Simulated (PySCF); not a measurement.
# C₂H₉F₂NSi₃: what the fields show

```yaml
atoms:
  - { symbol: N, position_ang: [2.3667, -0.2889, 0.5356] }
  - { symbol: C, position_ang: [1.5522, 0.5670, -0.3153] }
  - { symbol: C, position_ang: [0.2076, -0.0996, -0.4935] }
  - { symbol: F, position_ang: [0.3898, -1.1473, -1.4420] }
  - { symbol: Si, position_ang: [-1.3128, 0.9536, -1.1291] }
  - { symbol: Si, position_ang: [-2.5560, -0.2809, 0.4224] }
  - { symbol: F, position_ang: [-3.3869, 0.6407, 1.4815] }
  - { symbol: Si, position_ang: [-0.4269, -0.9514, 1.1563] }
  - { symbol: H, position_ang: [3.2651, 0.1375, 0.7370] }
  - { symbol: H, position_ang: [2.5408, -1.1665, 0.0568] }
  - { symbol: H, position_ang: [2.0089, 0.7779, -1.2964] }
  - { symbol: H, position_ang: [1.4028, 1.5173, 0.2043] }
  - { symbol: H, position_ang: [-1.0334, 2.3757, -0.8855] }
  - { symbol: H, position_ang: [-1.4538, 0.7938, -2.5774] }
  - { symbol: H, position_ang: [-3.6427, -1.1719, 0.0119] }
  - { symbol: H, position_ang: [0.1136, -0.2822, 2.3387] }
  - { symbol: H, position_ang: [-0.0421, -2.3628, 1.1850] }
```

Geometry: GFN2-xTB.

The calculation used B3LYP/def2-SVPD, SCF density, gas phase in PySCF.

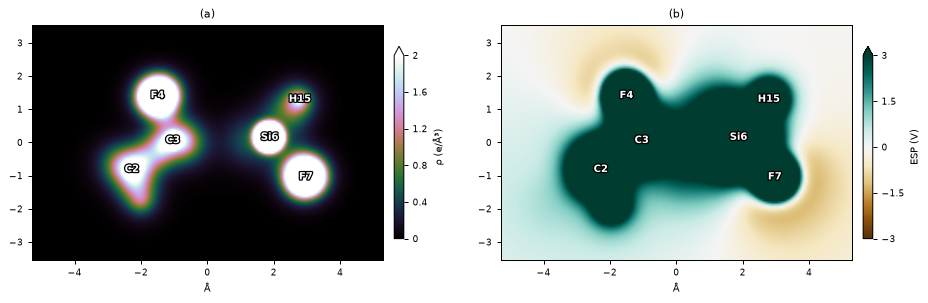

Figure 1. (a) total electron density; (b) electrostatic potential on the plane of atoms F7, Si6 and H15.

Interpret the plot.

Answer.
- The plane passes through C, F, Si and H nuclei.
- C–F (1.42 Å): ρ at the midpoint is about 1.8 e/Å³, with its minimum of 1.4 e/Å³ about 0.5 Å from C.
- C–C (1.51 Å): the density is about 1.7 e/Å³ at the midpoint.
- Si–F (1.63 Å): ρ at the midpoint is about 0.98 e/Å³.
- In this plane, outside the dense part of the molecule, the potential is most negative (−1.2 V) near F7.

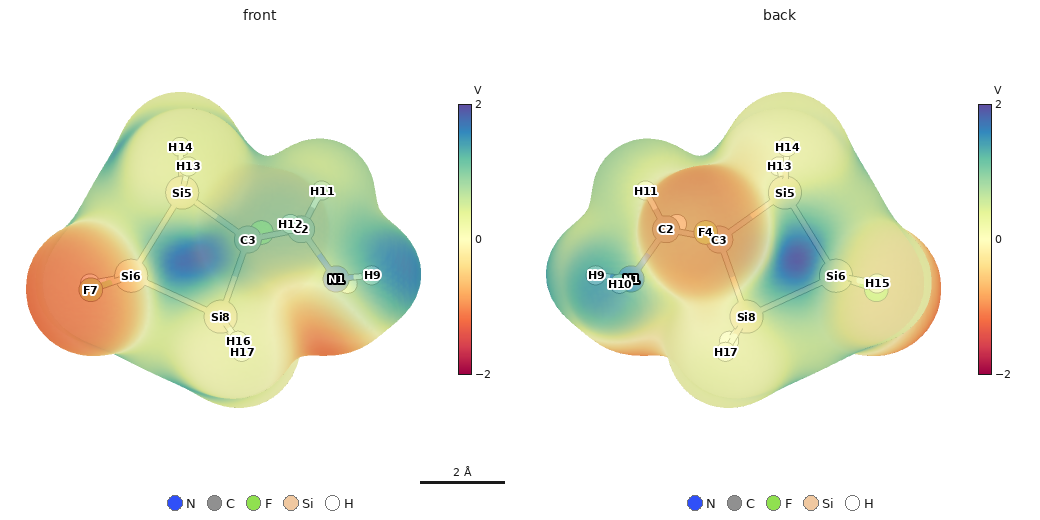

Figure 2. The electrostatic potential painted on the density surface at 0.002 e/bohr³, seen from the front and from behind; the colour scale runs from red (negative) to blue (positive).

Which sites attract a positive test charge, and which a negative one?

Answer. A positive charge is drawn to the negative regions and a negative charge to the positive ones. The most negative region (about −1.2 V) lies over N1 and F7, the most positive (about +1.8 V) over Si5, Si6 and Si8.

The TDDFT B3LYP/def2-SVPD run behind this (17 atoms in its input) took 2.1 min (wall time) on one thread of Arm Neoverse N1, with a peak memory of 1.1 GiB. The host was shared with other jobs.
